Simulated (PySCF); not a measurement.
# C₃H₇BO₂: core binding energies at several levels of theory, part 3 of 4

PySCF 2.14.0. Atoms count from 0. The steps go on from the part before.

## 7. Core-electron binding energies: HF, X2C

What the job is given:

```
{"job": {"kind": "xps", "xc": "HF"}, "charge": 0, "multiplicity": 1}
C      2.260774    -0.035497    -0.143246
C      1.127966     0.580483     0.203023
C     -0.035300    -0.055088     0.899633
B     -1.261536    -0.159969    -0.091827
O     -1.882870     0.999427    -0.460946
O     -1.628576    -1.393830    -0.542627
H      2.433799    -1.090159     0.095518
H      3.056507     0.492722    -0.675260
H      1.002463     1.637715    -0.064111
H     -0.340213     0.571022     1.756708
H      0.232521    -1.052756     1.278085
H     -2.595791     0.899796    -1.098689
H     -2.361229    -1.405015    -1.166140
```

Method: delta-SCF UKS HF, pcX-2 on the ionised atom, pcseg-1 elsewhere, spin-free X2C.

The program printed:

```text
ground state, core basis on atom 0 (C), 150 functions
  cycle   1  E = -292.17274169  |g| = 6.52e-01
  cycle   2  E = -292.26123566  |g| = 3.18e-01
  cycle   3  E = -292.28021238  |g| = 7.04e-02
  cycle   4  E = -292.28177720  |g| = 1.07e-02
  cycle   5  E = -292.28182736  |g| = 2.57e-03
  cycle   6  E = -292.28183091  |g| = 1.37e-03
  cycle   7  E = -292.28183154  |g| = 2.50e-04
  E(ground) = -292.28183154 Eh
hole in C 1s of atom 0
  cycle   1  E = -281.06558972  |g| = 1.49e+00
  cycle   2  E = -281.39775877  |g| = 8.43e-01
  cycle   3  E = -281.63065283  |g| = 1.16e-01
  cycle   4  E = -281.63766841  |g| = 3.50e-02
  cycle   5  E = -281.63878431  |g| = 2.03e-02
  cycle   6  E = -281.63989086  |g| = 1.23e-02
  cycle   7  E = -281.64046828  |g| = 8.79e-03
  cycle   8  E = -281.64078380  |g| = 6.13e-03
  cycle   9  E = -281.64102604  |g| = 2.35e-03
  cycle  10  E = -281.64105794  |g| = 9.91e-04
  cycle  11  E = -281.64106091  |g| = 4.89e-04
  E(ion) = -281.64106091 Eh   <S^2> = 0.8599   hole on atom = 1.000   binding energy = 289.550 eV
ground state, core basis on atom 1 (C), 150 functions
  cycle   1  E = -292.28369825  |g| = 2.66e-02
  cycle   2  E = -292.28376731  |g| = 5.82e-03
  cycle   3  E = -292.28377395  |g| = 3.28e-03
  cycle   4  E = -292.28377647  |g| = 3.35e-04
  E(ground) = -292.28377647 Eh
hole in C 1s of atom 1
  cycle   1  E = -281.04922903  |g| = 1.50e+00
  cycle   2  E = -281.34172674  |g| = 9.01e-01
  cycle   3  E = -281.61015032  |g| = 1.36e-01
  cycle   4  E = -281.61930349  |g| = 3.89e-02
  cycle   5  E = -281.62074413  |g| = 2.39e-02
  cycle   6  E = -281.62244026  |g| = 1.89e-02
  cycle   7  E = -281.62407349  |g| = 1.64e-02
  cycle   8  E = -281.62578371  |g| = 1.36e-02
  cycle   9  E = -281.62763462  |g| = 6.23e-03
  cycle  10  E = -281.62783350  |g| = 2.04e-03
  cycle  11  E = -281.62784313  |g| = 8.24e-04
  cycle  12  E = -281.62784516  |g| = 4.37e-04
  E(ion) = -281.62784516 Eh   <S^2> = 1.0621   hole on atom = 1.000   binding energy = 289.963 eV
ground state, core basis on atom 2 (C), 150 functions
  cycle   1  E = -292.28119196  |g| = 2.52e-02
  cycle   2  E = -292.28125214  |g| = 4.07e-03
  cycle   3  E = -292.28125638  |g| = 1.88e-03
  cycle   4  E = -292.28125727  |g| = 3.15e-04
  E(ground) = -292.28125727 Eh
hole in C 1s of atom 2
  cycle   1  E = -281.07705688  |g| = 1.50e+00
  cycle   2  E = -281.43570800  |g| = 7.53e-01
  cycle   3  E = -281.62313122  |g| = 1.10e-01
  cycle   4  E = -281.62821721  |g| = 2.83e-02
  cycle   5  E = -281.62876716  |g| = 1.51e-02
  cycle   6  E = -281.62915947  |g| = 8.01e-03
  cycle   7  E = -281.62931073  |g| = 2.97e-03
  cycle   8  E = -281.62933131  |g| = 1.61e-03
  cycle   9  E = -281.62933909  |g| = 1.33e-03
  cycle  10  E = -281.62934514  |g| = 1.27e-03
  cycle  11  E = -281.62935298  |g| = 1.24e-03
  cycle  12  E = -281.62936862  |g| = 1.21e-03
  cycle  13  E = -281.62943271  |g| = 1.04e-03
  cycle  14  E = -281.62951609  |g| = 7.53e-04
  cycle  15  E = -281.62951478  |g| = 3.58e-04
  E(ion) = -281.62951478 Eh   <S^2> = 0.8114   hole on atom = 1.000   binding energy = 289.849 eV
ground state, core basis on atom 3 (B), 150 functions
  cycle   1  E = -292.28182480  |g| = 3.16e-02
  cycle   2  E = -292.28197908  |g| = 6.82e-03
  cycle   3  E = -292.28198823  |g| = 2.74e-03
  cycle   4  E = -292.28199004  |g| = 5.42e-04
  cycle   5  E = -292.28199013  |g| = 1.58e-04
  E(ground) = -292.28199013 Eh
hole in B 1s of atom 3
  cycle   1  E = -284.63919921  |g| = 1.16e+00
  cycle   2  E = -284.91712885  |g| = 4.92e-01
  cycle   3  E = -285.00708291  |g| = 1.41e-01
  cycle   4  E = -285.01491034  |g| = 3.32e-02
  cycle   5  E = -285.01557887  |g| = 1.30e-02
  cycle   6  E = -285.01584720  |g| = 6.44e-03
  cycle   7  E = -285.01593834  |g| = 3.29e-03
  cycle   8  E = -285.01596398  |g| = 1.99e-03
  cycle   9  E = -285.01597809  |g| = 1.38e-03
  cycle  10  E = -285.01598499  |g| = 1.19e-03
  cycle  11  E = -285.01599249  |g| = 1.12e-03
  cycle  12  E = -285.01599970  |g| = 1.09e-03
  cycle  13  E = -285.01601379  |g| = 1.04e-03
  cycle  14  E = -285.01605171  |g| = 8.77e-04
  cycle  15  E = -285.01610351  |g| = 4.93e-04
  cycle  16  E = -285.01610470  |g| = 2.42e-04
  E(ion) = -285.01610470 Eh   <S^2> = 0.7977   hole on atom = 1.000   binding energy = 197.715 eV
ground state, core basis on atom 4 (O), 150 functions
  cycle   1  E = -292.31148097  |g| = 3.38e-02
  cycle   2  E = -292.31155894  |g| = 6.78e-03
  cycle   3  E = -292.31156468  |g| = 4.04e-03
  cycle   4  E = -292.31156737  |g| = 3.27e-04
  E(ground) = -292.31156737 Eh
hole in O 1s of atom 4
  cycle   1  E = -271.72107942  |g| = 2.20e+00
  cycle   2  E = -272.25444249  |g| = 1.11e+00
  cycle   3  E = -272.50937473  |g| = 1.03e-01
  cycle   4  E = -272.51236407  |g| = 2.79e-02
  cycle   5  E = -272.51275586  |g| = 1.45e-02
  cycle   6  E = -272.51295333  |g| = 5.06e-03
  cycle   7  E = -272.51298441  |g| = 1.52e-03
  cycle   8  E = -272.51298720  |g| = 5.74e-04
  cycle   9  E = -272.51298759  |g| = 2.13e-04
  E(ion) = -272.51298759 Eh   <S^2> = 0.7673   hole on atom = 1.000   binding energy = 538.747 eV
```

It took 21 s on 1 thread of Arm Neoverse V2, shared host; peak memory 0.58 GiB.

Binding energies by hole, beside the orbital energy of the ground state; the difference holds orbital relaxation and, for a density functional, its self-interaction error:

```tsv
hole	stands for	environment	ΔSCF (eV)	−ε (eV)	⟨S²⟩
C1s on C0	C0	terminal =CH2 carbon	289.55 (doubtful)	305.2	0.860
C1s on C1	C1	alkene CH	289.96 (doubtful)	305.7	1.062
C1s on C2	C2	allylic sp3 CH2 bonded to B	289.85	304.9	0.811
B1s on B3	B3	boron bonded to C, 2 O	197.71	208.0	0.798
O1s on O4	O4, O5	oxygen bonded to B, H	538.75	560.3	0.767
```

Each hole run stands for the others of its class of like atoms.

Doubtful: the ion did not converge, its hole moved, or its ⟨S²⟩ is well above 0.75.

## 8. Core-electron binding energies: SCAN, X2C

The job, as its differences from that of step 7:

```diff
@@ -1,2 +1,2 @@
-{"job": {"kind": "xps", "xc": "HF"}, "charge": 0, "multiplicity": 1}
+{"job": {"kind": "xps", "basis": "pcX-1"}, "charge": 0, "multiplicity": 1}
 C      2.260774    -0.035497    -0.143246
```

Method: delta-SCF UKS SCAN, pcX-1 on the ionised atom, pcseg-1 elsewhere, spin-free X2C.

The program printed:

```text
ground state, core basis on atom 0 (C), 129 functions
  cycle   1  E = -293.70718529  |g| = 9.12e-01
  cycle   2  E = -293.50254727  |g| = 1.37e+00
  cycle   3  E = -293.87414964  |g| = 1.15e-01
  cycle   4  E = -293.87690837  |g| = 3.36e-02
  cycle   5  E = -293.87719058  |g| = 7.63e-03
  cycle   6  E = -293.87719782  |g| = 4.93e-03
  cycle   7  E = -293.87720349  |g| = 1.75e-03
  cycle   8  E = -293.87720309  |g| = 4.70e-04
  E(ground) = -293.89170143 Eh
hole in C 1s of atom 0
  cycle   1  E = -282.65715641  |g| = 1.50e+00
  cycle   2  E = -281.93605701  |g| = 1.80e+00
  cycle   3  E = -283.14311126  |g| = 4.20e-01
  cycle   4  E = -283.20317867  |g| = 2.14e-01
  cycle   5  E = -283.22846767  |g| = 4.88e-02
  cycle   6  E = -283.22949497  |g| = 1.94e-02
  cycle   7  E = -283.22964235  |g| = 5.43e-03
  cycle   8  E = -283.22967230  |g| = 2.23e-03
  cycle   9  E = -283.22968032  |g| = 1.45e-03
  cycle  10  E = -283.22968213  |g| = 1.05e-03
  cycle  11  E = -283.22968188  |g| = 2.53e-04
  E(ion) = -283.24339174 Eh   <S^2> = 0.7818   hole on atom = 1.000   binding energy = 289.755 eV
ground state, core basis on atom 1 (C), 129 functions
  cycle   1  E = -293.87690871  |g| = 6.11e-02
  cycle   2  E = -293.87331906  |g| = 1.29e-01
  cycle   3  E = -293.87781574  |g| = 7.14e-03
  cycle   4  E = -293.87782573  |g| = 4.26e-03
  cycle   5  E = -293.87783064  |g| = 1.21e-03
  cycle   6  E = -293.87783136  |g| = 3.93e-04
  E(ground) = -293.89216083 Eh
hole in C 1s of atom 1
  cycle   1  E = -282.63797910  |g| = 1.51e+00
  cycle   2  E = -281.84999183  |g| = 1.88e+00
  cycle   3  E = -283.07699536  |g| = 5.27e-01
  cycle   4  E = -283.15367216  |g| = 3.05e-01
  cycle   5  E = -283.20578032  |g| = 6.71e-02
  cycle   6  E = -283.20802671  |g| = 2.40e-02
  cycle   7  E = -283.20835418  |g| = 1.14e-02
  cycle   8  E = -283.20848754  |g| = 7.95e-03
  cycle   9  E = -283.20859297  |g| = 4.69e-03
  cycle  10  E = -283.20866218  |g| = 3.33e-03
  cycle  11  E = -283.20870181  |g| = 2.73e-03
  cycle  12  E = -283.20872189  |g| = 1.26e-03
  cycle  13  E = -283.20872727  |g| = 5.47e-04
  cycle  14  E = -283.20872938  |g| = 1.81e-04
  E(ion) = -283.22217631 Eh   <S^2> = 0.8399   hole on atom = 1.000   binding energy = 290.345 eV
ground state, core basis on atom 2 (C), 129 functions
  cycle   1  E = -293.87659888  |g| = 4.51e-02
  cycle   2  E = -293.87580610  |g| = 6.95e-02
  cycle   3  E = -293.87700797  |g| = 1.39e-02
  cycle   4  E = -293.87705561  |g| = 5.10e-03
  cycle   5  E = -293.87706255  |g| = 8.61e-04
  cycle   6  E = -293.87706267  |g| = 3.02e-04
  E(ground) = -293.89141049 Eh
hole in C 1s of atom 2
  cycle   1  E = -282.65989866  |g| = 1.51e+00
  cycle   2  E = -282.01755456  |g| = 1.78e+00
  cycle   3  E = -283.12291491  |g| = 4.49e-01
  cycle   4  E = -283.15370750  |g| = 3.46e-01
  cycle   5  E = -283.21872976  |g| = 5.32e-02
  cycle   6  E = -283.21984804  |g| = 2.78e-02
  cycle   7  E = -283.22017083  |g| = 7.02e-03
  cycle   8  E = -283.22018657  |g| = 4.26e-03
  cycle   9  E = -283.22019726  |g| = 1.61e-03
  cycle  10  E = -283.22019952  |g| = 1.11e-03
  cycle  11  E = -283.22020124  |g| = 6.15e-04
  cycle  12  E = -283.22020327  |g| = 4.78e-04
  E(ion) = -283.23292257 Eh   <S^2> = 0.7665   hole on atom = 1.000   binding energy = 290.032 eV
ground state, core basis on atom 3 (B), 129 functions
  cycle   1  E = -293.87540428  |g| = 3.48e-02
  cycle   2  E = -293.87516765  |g| = 4.18e-02
  cycle   3  E = -293.87558807  |g| = 1.15e-02
  cycle   4  E = -293.87561139  |g| = 6.24e-03
  cycle   5  E = -293.87562202  |g| = 7.67e-04
  cycle   6  E = -293.87562247  |g| = 2.96e-04
  E(ground) = -293.89096524 Eh
hole in B 1s of atom 3
  cycle   1  E = -286.23672177  |g| = 1.17e+00
  cycle   2  E = -284.42617488  |g| = 1.87e+00
  cycle   3  E = -286.40493653  |g| = 6.04e-01
  cycle   4  E = -286.59998322  |g| = 2.20e-01
  cycle   5  E = -286.61684363  |g| = 1.24e-01
  cycle   6  E = -286.62259106  |g| = 4.50e-02
  cycle   7  E = -286.62336787  |g| = 1.36e-02
  cycle   8  E = -286.62340908  |g| = 1.19e-02
  cycle   9  E = -286.62346740  |g| = 3.21e-03
  cycle  10  E = -286.62347667  |g| = 1.91e-03
  cycle  11  E = -286.62347980  |g| = 1.37e-03
  cycle  12  E = -286.62348486  |g| = 9.52e-04
  cycle  13  E = -286.62348809  |g| = 7.48e-04
  cycle  14  E = -286.62349191  |g| = 6.01e-04
  cycle  15  E = -286.62349706  |g| = 3.86e-04
  E(ion) = -286.63884457 Eh   <S^2> = 0.7757   hole on atom = 1.000   binding energy = 197.340 eV
ground state, core basis on atom 4 (O), 129 functions
  cycle   1  E = -293.87821188  |g| = 2.70e-02
  cycle   2  E = -293.87816540  |g| = 2.33e-02
  cycle   3  E = -293.87823948  |g| = 1.11e-02
  cycle   4  E = -293.87825831  |g| = 3.67e-03
  cycle   5  E = -293.87826029  |g| = 7.80e-04
  cycle   6  E = -293.87826160  |g| = 1.60e-04
  E(ground) = -293.88981228 Eh
hole in O 1s of atom 4
  cycle   1  E = -273.26631710  |g| = 2.21e+00
  cycle   2  E = -271.14984481  |g| = 2.52e+00
  cycle   3  E = -273.66354906  |g| = 8.72e-01
  cycle   4  E = -274.00441770  |g| = 3.38e-01
  cycle   5  E = -274.04035896  |g| = 1.83e-01
  cycle   6  E = -274.05084188  |g| = 9.05e-02
  cycle   7  E = -274.05474101  |g| = 1.77e-02
  cycle   8  E = -274.05484910  |g| = 1.05e-02
  cycle   9  E = -274.05490512  |g| = 2.41e-03
  cycle  10  E = -274.05490857  |g| = 8.52e-04
  cycle  11  E = -274.05490869  |g| = 2.39e-04
  E(ion) = -274.06852736 Eh   <S^2> = 0.7607   hole on atom = 1.000   binding energy = 539.365 eV
```

It took 26 s on 1 thread of Arm Neoverse V2, shared host; peak memory 0.58 GiB.

Binding energies by hole, beside the orbital energy of the ground state; the difference holds orbital relaxation and, for a density functional, its self-interaction error:

```tsv
hole	stands for	environment	ΔSCF (eV)	−ε (eV)	⟨S²⟩
C1s on C0	C0	terminal =CH2 carbon	289.76	272.9	0.782
C1s on C1	C1	alkene CH	290.35	273.5	0.840
C1s on C2	C2	allylic sp3 CH2 bonded to B	290.03	272.9	0.766
B1s on B3	B3	boron bonded to C, 2 O	197.34	180.9	0.776
O1s on O4	O4, O5	oxygen bonded to B, H	539.36	516.8	0.761
```

Each hole run stands for the others of its class of like atoms.

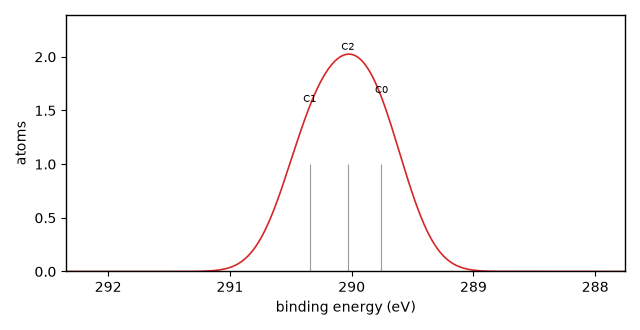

The C1s photoelectron lines, weighted by the number of atoms. Lines are broadened to a width of 0.60 eV (Gaussian).

[end of part 3 of 4]
